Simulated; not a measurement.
# A two-dimensional sheet of C of the honeycomb type: buckling against lattice constant, part 2 of 4

A grid of calculations on a two-dimensional sheet of C of the honeycomb type (2 atoms in the cell), to see where the energy is lowest and how it rises around there.

DFT PBE, scalar-relativistic, plane waves, PAW.

## Step 4: The relaxation

input.yaml reads:

```yaml
crystal:
  lattice:
    - [2.466843114, 0.0, 0.0]
    - [-1.233421557, 2.1363488039, 0.0]
    - [0.0, 0.0, 28.0]
  atoms:
    - { symbol: C, position: [0.3333333333, 0.6666666667, 0.5000000724] }
    - { symbol: C, position: [0.6666666667, 0.3333333333, 0.4999999276] }
  periodic: [true, true, false]
basis:
  ecutwfc: 420
kpoints:
  mp_grid: { grid: [21, 21, 1] }
hamiltonian:
  xc: pbe
scf:
  occupations: { method: gaussian, width: 0.1 }
output:
  forces: true
  stress: true
  eigenvalues: true
relax:
  adjacent_minimum: "off"
  f_tol: 0.005
  max_steps: 80
  cell: { stress_2d_tol: 0.02 }
```

On the command line:

```sh
$ dft run input.yaml --threads 1 --pin off --max-ram 3072MiB --backend cpu --events-out ev --progress --plain --runs-dir out
```

Standard output:

```text
Warning: the atoms were moved onto the symmetric positions of the space group found under crystal.symmetry.tolerance 1.0e-5 (fractional; no operation is sought that the atoms, as they stand in a round, miss by more than twice it, and no atom is moved by as much as it), and the run uses the moved positions. Before a round's move an operation carried an atom to 4.05e-6 Å from where it should land, the largest such distance. Atom 0 (counting from 0) moved farthest, by 2.03e-6 Å; the longest move in fractions of the cell, of whichever atom, is 7.2e-3 of the tolerance, in 1 round. To run the atoms as typed, lower crystal.symmetry.tolerance until the operations that they miss are no longer found, or set crystal.symmetry.detect: false (a key that needs symmetry detection or time reversal refuses this as the deck is read). The positions used, in the order of the run's atom list: position: [0.3333333333333333, 0.6666666666666666, 0.5]; position: [0.6666666666666666, 0.3333333333333333, 0.5]; The lattice was moved too: crystal.lattice keeps the space group found at crystal.symmetry.tolerance 1.0e-5 only nearly: the operation that it misses by the most changes a squared length by the fraction 2.05e-11. The run uses the lattice that is a stretch of the typed one, with no rotation, onto the one that keeps every operation to a double's rounding (on a very oblique basis the stretch itself rounds by more); the deck's lattice vector that moved farthest moved by 1.46e-11 Å. To run the lattice as typed, set crystal.symmetry.detect: false, as for the atoms. crystal.lattice made exact, in Å and degrees: [[2.4668431140146, 0.0, 0.0], [-1.2334215570073, 2.136348803887356, 0.0], [0.0, 0.0, 28.0]]. Pasted over the deck's crystal.lattice, beside positions in fractional coordinates, it runs the same cell (given as lengths and angles, that cell in the form's own orientation, a rigid turn of the misfit's size from the one run here, for which a checkpoint.post_process_only pass over this run's state can be refused: where this run relaxes nothing, give such a pass this deck's own crystal.lattice, as typed; behind a relaxation, as crystal.lattice, the state's own cell, identity.cell in its checkpoint.json), and a matrix so pasted ends this notice, except on a very skew basis of the lattice, where the rounding of the pasted numbers themselves can read as a misfit: the cell is then moved again, and that move is told again. The lattice as run is in this notice's lattice.as_run_ang field (Run.prep()["deck_notices"] in Python, the deck_notice line of an events file, deck_notices of dft run --dry-run=json, or deck_notices in record.json in the deck's checkpoint.write directory).
Warning: RAYON_NUM_THREADS=1 ignored (pool sized by the plan → 1); use --threads N
Engine: dft, x86_64-unknown-linux-gnu
Pseudopotentials: kind: paw
Pseudopotential: C, paw, valence charge 4, recommended cutoff 420 eV (normal), C.paw
Functional definition: PBE
  parameter kappa = 0.804
  parameter beta = 0.06672455060314922
  exchange = pbe_x(kappa = kappa, mu = beta*pi^2/3)
  correlation = pbe_c(beta = beta)
Crystal: 2 atoms, lattice volume = 147.561 Å³
Basis set: ecut = 420 eV, 2775 PW (Γ), exchange–correlation on 36×36×384 points (8 copies of the dense FFT grid, shifted against one another)
Bands: 8, of which v1, the nominal top of the filled ones, is band 4 counted from 1 (3 counted from 0)
Symmetry: 24 space group operations
Space group: P6/mmm (ITA 191), of the structure as read, at distance tolerance 5.3e-5 Å
k-points: 48 of 441
Non-local potential: C, projectors of the file, l = 0: 2, l = 1: 2, l = 2: 1
PAW form: soft (Blöchl's): semilocal exchange-correlation on the pseudo side does not see the compensation charge
PAW one-centre angular grid: C, 110 points (default); XC on 64 Gauss nodes
Initial density: superposition of atomic densities (neutral atoms: chi_scale 0, normalization atom), corrected by the library's trained network
Initial wavefunctions: pseudopotential atomic-orbital guess
Functional: x = pbe(κ = 0.804, μ = 0.2195149727645171), c = pbe(β = 0.06672455060314922)
SCF iter   1: F=—  HF=-501.884711 eV  |F-HF|=—  |Δ(HF+E_count)|=         —  Δρ=1.48e-3  dr2=2.80e-3  ethr=1.77e-3  ⟨swp⟩=8.0  Hψ=3639  notcnv=0
preconditioner: auto → LDOS  [metal: Δε(μ)=0.000 eV  Ē_g=16.216 eV  σ=0.100 eV  W_gap=0.00  n_scr=14 (ndim 8)  ℏωp=8.6 eV  f_vac=0.837  D(μ)=0.10/eV (n_scr^D=2)  β→1.0]
SCF iter   2: F=—  HF=-501.884687 eV  |F-HF|=—  |Δ(HF+E_count)|=   2.42e-5  Δρ=4.08e-4  dr2=3.14e-4  ethr=3.50e-5  ⟨swp⟩=3.7  Hψ=1369  notcnv=0
SCF iter   3: F=—  HF=-501.884563 eV  |F-HF|=—  |Δ(HF+E_count)|=   1.24e-4  Δρ=6.03e-5  dr2=3.44e-6  ethr=3.93e-6  ⟨swp⟩=2.6  Hψ=830  notcnv=0
SCF iter   4: F=—  HF=-501.884610 eV  |F-HF|=—  |Δ(HF+E_count)|=   4.68e-5  Δρ=5.13e-6  dr2=3.41e-8  ethr=4.29e-8  ⟨swp⟩=3.4  Hψ=962  notcnv=0
iter 5 did not close the SCF: its close was put off for the readings that it lacked (scf_convergence_deferred on its scf_iter line)
SCF iter   5: F=-501.884610 eV  HF=-501.884610 eV  |F-HF|=2.40e-9  |Δ(HF+E_count)|=   1.04e-7  Δρ=9.87e-7  dr2=1.40e-9  ethr=4.26e-10  ⟨swp⟩=3.1  Hψ=655  notcnv=0
iter 6 did not close the SCF: its close was put off until two iterations running show no level that it waits for move by more than its bar (scf_convergence_deferred on its scf_iter line)
SCF iter   6: F=-501.884610 eV  HF=-501.884610 eV  |F-HF|=1.02e-12  |Δ(HF+E_count)|=   2.75e-9  Δρ=5.83e-8  dr2=1.05e-11  ethr=1.75e-11  ⟨swp⟩=7.9  Hψ=2651  notcnv=0
SCF iter   7: F=-501.884610 eV  HF=-501.884610 eV  |F-HF|=1.71e-12  |Δ(HF+E_count)|=  8.19e-12  Δρ=8.14e-9  dr2=6.16e-14  ethr=1.00e-12  ⟨swp⟩=2.0  Hψ=1231  notcnv=0
SCF 1 converged in 7 iterations: F = -501.884610 eV  dr2 = 6.16e-14
relax step   1: F+E_penalty+E_count = -501.88460993 eV  Δ(F+E_penalty+E_count) = +0.000e0 eV  max|allowed force component| = 2.961e-16 eV/Å  Δτ_max = 0.0000 Å  P = -0.060 N/m  Ω = 147.561 Å³  fix = [c, alpha, beta]  reactions: c -0.000 N/m  (7 SCF iters, dr2 threshold 1.00e-7 eV, accepted)
Crystal: 2 atoms, lattice volume = 147.535 Å³
Initial density: handed on by an earlier stage of this run
Initial wavefunctions: those handed on with the density
iter 1 solved again at ethr=8.30e-9 eV; its pass at ethr=3.10e-3 eV (dr2=6.64e-7 eV) is discarded
SCF iter   1: F=—  HF=-501.884596 eV  |F-HF|=—  |Δ(HF+E_count)|=         —  Δρ=2.01e-5  dr2=6.60e-7  ethr=8.30e-9  ⟨swp⟩=2.7  Hψ=2670  notcnv=0
preconditioner: auto → LDOS  [metal: Δε(μ)=0.000 eV  Ē_g=16.168 eV  σ=0.100 eV  W_gap=0.00  n_scr=14 (ndim 8)  ℏωp=8.6 eV  f_vac=0.844  D(μ)=0.10/eV (n_scr^D=2)  β→1.0]
SCF iter   2: F=—  HF=-501.884622 eV  |F-HF|=—  |Δ(HF+E_count)|=   2.60e-5  Δρ=8.23e-6  dr2=1.10e-7  ethr=8.25e-9  ⟨swp⟩=2.2  Hψ=590  notcnv=0
iter 3 did not close the SCF: its close was put off until two iterations running show no level that it waits for move by more than its bar (scf_convergence_deferred on its scf_iter line)
SCF iter   3: F=-501.884622 eV  HF=-501.884622 eV  |F-HF|=1.03e-8  |Δ(HF+E_count)|=   1.18e-7  Δρ=3.32e-7  dr2=1.18e-10  ethr=1.13e-10  ⟨swp⟩=7.6  Hψ=2873  notcnv=0
iter 4 did not close the SCF: its close was put off until two iterations running show no level that it waits for move by more than its bar (scf_convergence_deferred on its scf_iter line)
SCF iter   4: F=-501.884622 eV  HF=-501.884622 eV  |F-HF|=1.38e-11  |Δ(HF+E_count)|=   1.04e-8  Δρ=1.98e-8  dr2=2.21e-13  ethr=1.48e-12  ⟨swp⟩=3.5  Hψ=1846  notcnv=0
iter 5 did not close the SCF: its close was put off until two iterations running show no level that it waits for move by more than its bar (scf_convergence_deferred on its scf_iter line)
SCF iter   5: F=-501.884622 eV  HF=-501.884622 eV  |F-HF|=5.97e-12  |Δ(HF+E_count)|=  1.65e-11  Δρ=4.90e-10  dr2=2.10e-16  ethr=1.00e-12  ⟨swp⟩=2.5  Hψ=1368  notcnv=0
SCF iter   6: F=-501.884622 eV  HF=-501.884622 eV  |F-HF|=8.53e-13  |Δ(HF+E_count)|=  2.10e-12  Δρ=6.11e-10  dr2=4.80e-16  ethr=1.00e-12  ⟨swp⟩=1.3  Hψ=1084  notcnv=0
SCF 2 converged in 6 iterations: F = -501.884622 eV  dr2 = 4.80e-16
relax step   2: F+E_penalty+E_count = -501.88462238 eV  Δ(F+E_penalty+E_count) = -1.245e-5 eV  max|allowed force component| = 5.551e-16 eV/Å  Δτ_max = 0.0000 Å  P = -0.023 N/m  Ω = 147.535 Å³  energy of the carried Pulay correction = +1.003e-5 eV  fix = [c, alpha, beta]  reactions: c -0.000 N/m  (6 SCF iters, dr2 threshold 9.01e-9 eV, accepted)
Crystal: 2 atoms, lattice volume = 147.519 Å³
iter 1 solved again at ethr=3.17e-9 eV; its pass at ethr=3.10e-3 eV (dr2=2.54e-7 eV) is discarded
SCF iter   1: F=—  HF=-501.884603 eV  |F-HF|=—  |Δ(HF+E_count)|=         —  Δρ=1.24e-5  dr2=2.52e-7  ethr=3.17e-9  ⟨swp⟩=2.7  Hψ=2703  notcnv=0
preconditioner: auto → LDOS  [metal: Δε(μ)=0.000 eV  Ē_g=16.169 eV  σ=0.100 eV  W_gap=0.00  n_scr=14 (ndim 8)  ℏωp=8.6 eV  f_vac=0.844  D(μ)=0.10/eV (n_scr^D=2)  β→1.0]
SCF iter   2: F=—  HF=-501.884629 eV  |F-HF|=—  |Δ(HF+E_count)|=   2.62e-5  Δρ=5.11e-6  dr2=4.19e-8  ethr=3.15e-9  ⟨swp⟩=2.1  Hψ=589  notcnv=0
iter 3 did not close the SCF: its close was put off until two iterations running show no level that it waits for move by more than its bar (scf_convergence_deferred on its scf_iter line)
SCF iter   3: F=-501.884629 eV  HF=-501.884629 eV  |F-HF|=4.52e-9  |Δ(HF+E_count)|=   7.41e-8  Δρ=2.18e-7  dr2=5.30e-11  ethr=1.65e-11  ⟨swp⟩=7.8  Hψ=2906  notcnv=0
iter 4 did not close the SCF: its close was put off until two iterations running show no level that it waits for move by more than its bar (scf_convergence_deferred on its scf_iter line)
SCF iter   4: F=-501.884629 eV  HF=-501.884629 eV  |F-HF|=1.12e-11  |Δ(HF+E_count)|=   4.52e-9  Δρ=1.28e-8  dr2=9.76e-14  ethr=1.00e-12  ⟨swp⟩=3.5  Hψ=1858  notcnv=0
iter 5 did not close the SCF: its close was put off until two iterations running show no level that it waits for move by more than its bar (scf_convergence_deferred on its scf_iter line)
SCF iter   5: F=-501.884629 eV  HF=-501.884629 eV  |F-HF|=2.50e-12  |Δ(HF+E_count)|=  8.01e-12  Δρ=5.08e-10  dr2=2.67e-16  ethr=1.00e-12  ⟨swp⟩=2.5  Hψ=1353  notcnv=0
SCF iter   6: F=-501.884629 eV  HF=-501.884629 eV  |F-HF|=4.49e-12  |Δ(HF+E_count)|=  2.84e-13  Δρ=1.95e-10  dr2=4.74e-17  ethr=1.00e-12  ⟨swp⟩=1.1  Hψ=1010  notcnv=0
SCF 3 converged in 6 iterations: F = -501.884629 eV  dr2 = 4.74e-17
relax step   3: F+E_penalty+E_count = -501.88462901 eV  Δ(F+E_penalty+E_count) = -6.632e-6 eV  max|allowed force component| = 5.921e-16 eV/Å  Δτ_max = 0.0000 Å  P = +0.000 N/m  Ω = 147.519 Å³  energy of the carried Pulay correction = +1.625e-5 eV  fix = [c, alpha, beta]  reactions: c +0.000 N/m  (6 SCF iters, dr2 threshold 1.32e-9 eV, accepted)
Initial wavefunctions: pseudopotential atomic-orbital guess (no wavefunctions were taken with the density)
iter 1 solved again at ethr=2.58e-7 eV; its pass at ethr=3.10e-3 eV (dr2=2.06e-5 eV) is discarded
SCF iter   1: F=—  HF=-501.884584 eV  |F-HF|=—  |Δ(HF+E_count)|=         —  Δρ=7.87e-7  dr2=1.00e-10  ethr=2.58e-7  ⟨swp⟩=5.0  Hψ=5192  notcnv=0
eigensolver tolerance schedule: the retry pair's looser diagonalisation over-reported the residual by 206042.82 of it (diagonalisation noise at an unbounded share of the residual, at the tolerance the schedule requests for it); recorded, not acted on — ethr = c·dr2/N_el stays at c = 1.0e-1
SCF iter   2: F=—  HF=-501.884610 eV  |F-HF|=—  |Δ(HF+E_count)|=   2.59e-5  Δρ=3.51e-7  dr2=3.49e-11  ethr=1.25e-12  ⟨swp⟩=5.6  Hψ=1159  notcnv=0
SCF iter   3: F=-501.884610 eV  HF=-501.884610 eV  |F-HF|=1.53e-12  |Δ(HF+E_count)|=  5.78e-11  Δρ=8.96e-8  dr2=1.98e-12  ethr=1.00e-12  ⟨swp⟩=11.3  Hψ=3035  notcnv=0
SCF 4 converged in 3 iterations: F = -501.884610 eV  dr2 = 1.98e-12
relax step   4: F+E_penalty+E_count = -501.88460965 eV  Δ(F+E_penalty+E_count) = +1.936e-5 eV  max|allowed force component| = 5.921e-16 eV/Å  Δτ_max = 0.0000 Å  P = -0.001 N/m  Ω = 147.519 Å³  fix = [c, alpha, beta]  reactions: c -0.000 N/m  stress off target by 6.16e-4 N/m on what of the cell is left free  SCF on the basis re-selected at this cell (its energy is not comparable with the rows above)  (3 SCF iters)
basis re-selected at this cell: Δ(F+E_penalty+E_count) = +1.936e-5 eV, ΔP = -0.001 N/m vs the last step (what re-selecting the basis moved, of the pressure what is left beyond the Pulay correction that the steps carried, after the strain that the cell walked since its last selection, with what the two solves' SCF thresholds leave and, on support functions, any second-order correction that the steps lacked; it is no measure of the basis error at this ecutwfc). This SCF's stress stands 6.16e-4 N/m from its target on what of the cell is left free (relax.cell.stress_2d_tol is 2.00e-2 N/m) and its largest allowed force component is 5.92e-16 eV/Å (relax.f_tol is 5.00e-3 eV/Å): within both
SCF converged after 3 iterations
Free energy (F): -501.884610 eV
Harris-Foulkes:  -501.884610 eV  (|F-HF|=1.53e-12)
Internal energy: -501.884098 eV  (E = F + TS)
E sigma→0 (E₀):  -501.884354 eV
Entropy (-TS):   -0.000512 eV (-0.256 meV/atom)
Fermi energy:    -4.246641 eV
--- Per-component energies (eV) ---
  E_band       = -107.155211
  E_kinetic    = 181.601787
  E_local      = -7294.098496  (includes V_loc(G=0)·N_el)
  E_nonlocal   = 54.567967
  E_hartree    = 3541.549911
  E_xc         = -95.913710
  E_vxc        = -118.732068  (∫ρ·V_xc dr)
  E_paw        = -198.677355  (= ΣΔE_a)
  E_vpaw       = -13.594221  (= ΣTr[D̂ρ^β])
  E_aug_tail   = 0.000015  (compensation charges beyond the density's cutoff)
  E_ewald      = 3309.085783
  E_smearing   = -0.000512  (= −TS)
  E_closure    = -0.000000  (closes the sum)
  Σ components = -501.884610   (vs F -501.884610, Δ=0.00e0)
--- Forces (eV/Å), atoms counted from 1 ---
  atom   1  C     -0.00000000    -0.00000000     0.00000000
  atom   2  C      0.00000000     0.00000000    -0.00000000
  max |Σ_I F_I| component: 7.40e-17 eV/Å
--- 2D stress c σ (N/m, compression-positive) ---
       -0.000616      -0.000000       0.000000
       -0.000000      -0.000616      -0.000000
        0.000000      -0.000000      -0.000000
  P = ½ c Tr σ = -0.0006 N/m
--- Band table (eV; the first three rows and the last of 48) ---
  k-point 0: bands = ["-23.7646", "-11.8634", "-7.2952", "-7.2952", "-0.9838 (-0.9838°)", "-0.2196 (-0.2250°)", "0.2987", "0.4589"]
  k-point 1: bands = ["-23.7111", "-11.7994", "-7.5155", "-7.4110", "-0.9111 (-0.9112°)", "-0.1459 (-0.1512°)", "0.3732", "0.5332"]
  k-point 2: bands = ["-23.5508", "-11.6078", "-8.1336", "-7.7286", "-0.6931 (-0.6931°)", "0.0753 (0.0701°)", "0.5968", "0.7561"]
  k-point 47: bands = ["-16.8508", "-16.8508", "-14.8114", "-4.2466", "-4.2466", "6.3670", "8.6211", "8.6211"]
  ° read free of the cell's end (the report's vacuum.weakly_bound_levels)
--- Relaxed structure (3 steps of the walk, 3 accepted, 1 SCFs on fresh bases) ---
  F+E_penalty+E_count = -501.88460965 eV   max|allowed force component| = 5.921e-16 eV/Å   (the final SCF, on the basis selected at the relaxed cell)
  cell:  # Å, volume = 147.5188 Å³
    - [2.4664895603931623, 0.0, 2.1403583142221904e-101]
    - [-1.2332447801965811, 2.1360426174695912, -3.561963182700186e-101]
    - [2.429422141106078e-100, -3.265850248308671e-100, 28.0]
  atoms:
    - { symbol: C, position: [0.33333333333333326, 0.6666666666666665, 0.5] }
    - { symbol: C, position: [0.6666666666666666, 0.33333333333333326, 0.5] }
```

It took 17 s on 1 thread of Intel Xeon Platinum 8259CL at 2.50GHz (Skylake/Cascade Lake), shared host; peak memory 0.47 GiB.

The steps of the relaxation:

| step | E - E(step 1) (eV/cell) | largest force component (eV/Å) | pressure (GPa) | volume (Å³) |
| --- | --- | --- | --- | --- |
| 1 | 0.0000 | 0.0000 | n/a | 147.56 |
| 2 | 0.0000 | 0.0000 | n/a | 147.53 |
| 3 | 0.0000 | 0.0000 | n/a | 147.52 |
| 4 | 0.0000 | 0.0000 | n/a | 147.52 |

Step 1 is the start. Step 4 repeats the geometry before it on a plane-wave basis chosen anew for that cell, so its energy need not be comparable with the rows above.

|  | before | after | change |
| --- | --- | --- | --- |
| a (Å) | 2.467 | 2.466 | 0.0 % |
| b (Å) | 2.467 | 2.466 | 0.0 % |
| shortest distance (Å) | 1.424 | 1.424 | 0.0 % |
| space group (0.01 Å) | P6/mmm | P6/mmm | same |

The run keeps the 24 symmetry operations of the start, so it could not have lowered the symmetry.

## Step 5: The grid

Atoms count from 1 in the order of the input.

The lattice constant and the buckling of a sheet are varied, nothing relaxed.

First coordinate, lattice constant a of the sheet (both vectors scaled alike): 8 values from 2.220 to 2.664 Å. Second coordinate, buckling: height of C1 above C2: 8 values from 0.000 to 1.000 Å.

Nothing else is relaxed. Points are written as (first, second).

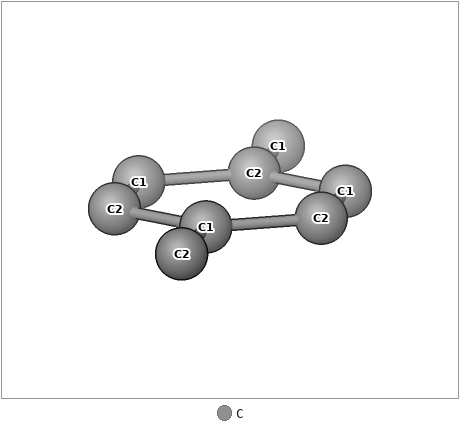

The geometry at (2.220 Å, 0.000 Å).

Of the runs on the grid, 8 are shown in the steps below; the others differ only in the two coordinates.

[end of part 2 of 4]
